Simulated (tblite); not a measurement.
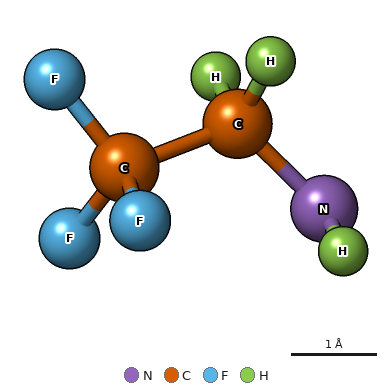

C2H3F3N (multiplicity 2), before the relaxation. The picture is a ball-and-stick view, seen at a tilt.

Level of theory: GFN2-xTB geometry optimisation, gas phase in tblite.

```xyz
9

N    -1.7193   -0.1545    0.1581
C    -0.4070    0.5023    0.2872
C     0.8432   -0.3477   -0.0750
F     0.8195   -0.7398   -1.3802
F     1.9625    0.4002    0.0860
F     0.9839   -1.4413    0.6970
H    -1.8301   -0.4543   -0.8204
H    -0.2645    0.8372    1.3375
H    -0.3746    1.4040   -0.3154
```

> Predict the outcome.

The largest move after the best rigid fit is that of H7, 0.41 Å. By element the largest moves are H 0.41 Å, N 0.29 Å, F 0.10 Å, C 0.06 Å. Near-neighbour distances that change, for instance: N1–C2 1.473 → 1.386 Å, C3–F4 1.363 → 1.340 Å, C2–H9 1.085 → 1.107 Å, C2–C3 1.555 → 1.536 Å. Among the angles between lasting bonds that change: C2–N1–H7 108.0° → 113.8°, C3–C2–H8 106.4° → 108.8°, C2–C3–F5 109.6° → 111.8°. Among other motions, groups turn about N1–C2 by about 50°. Over 42 geometry steps the energy falls by 22.9 kJ/mol. The run took 0.38 s on 1 thread of AMD EPYC, on a shared host.

The structure at the end:

```xyz
9

N    -1.6661    0.0525   -0.0355
C    -0.4105    0.5463    0.2803
C     0.7997   -0.3170   -0.1060
F     0.7322   -0.7351   -1.3775
F     1.9537    0.3547    0.0254
F     0.8983   -1.4140    0.6567
H    -1.6443   -0.7724   -0.6296
H    -0.3655    0.7563    1.3624
H    -0.2838    1.5348   -0.2014
```

After the run, drawn alike:

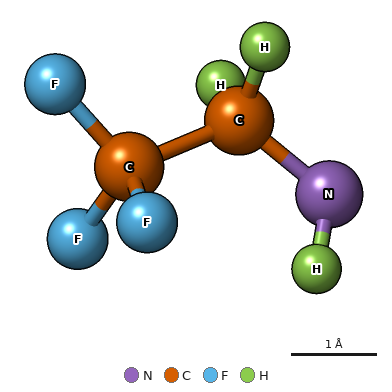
